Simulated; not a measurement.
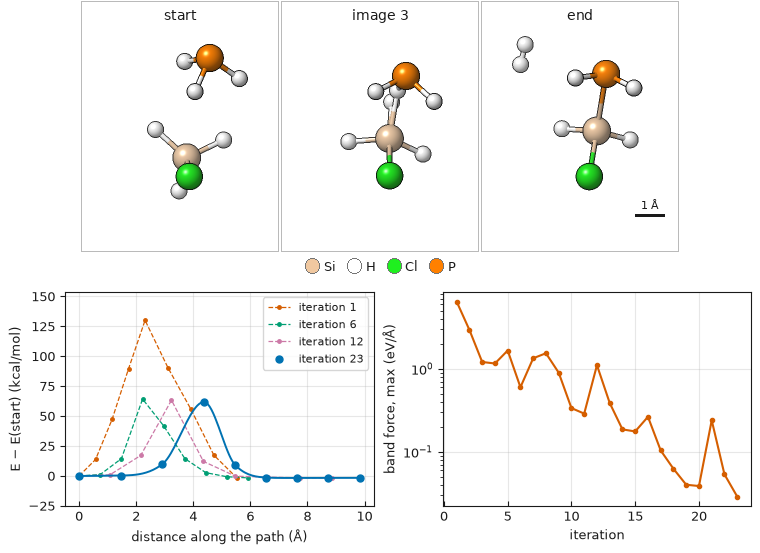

A search for the minimum-energy path of SiPH$_{6}$Cl, made up of SiH3Cl and PH3 by the nudged elastic band. Images are numbered from 0 (start) to 8 (end). The plot follows the band through its iterations. A ball-and-stick model, seen from a free direction.

Level of theory: RKS BLYP-D4/6-31G*. Set-up: 7 movable images; climbing image; force threshold 0.03 eV/Å; iteration limit 60; starting path through a guess of the saddle point.

Q: Did the band converge, and can the barrier be trusted?

A: The result is final at these settings. The band converged in 23 iterations. The largest component of the band force went from 6.5 to 0.029 eV/Å. The climbing image converged on the top of the path. Its vibrational analysis gives one imaginary mode (1332i cm⁻¹), as a transition state must have. The first iteration put the highest image at 130.1 kcal/mol. The highest point, image 3, lies 61.8 kcal/mol above the start and 63.4 kcal/mol above the end; the end is at −1.6 kcal/mol relative to the start.

Limits of the set-up: the start holds two separate molecules, 2.9 Å apart at their closest, whose relative position is a soft coordinate.

The run took 2.9 min on 2 threads of Arm Neoverse V2 (shared host), peak memory 0.11 GiB.
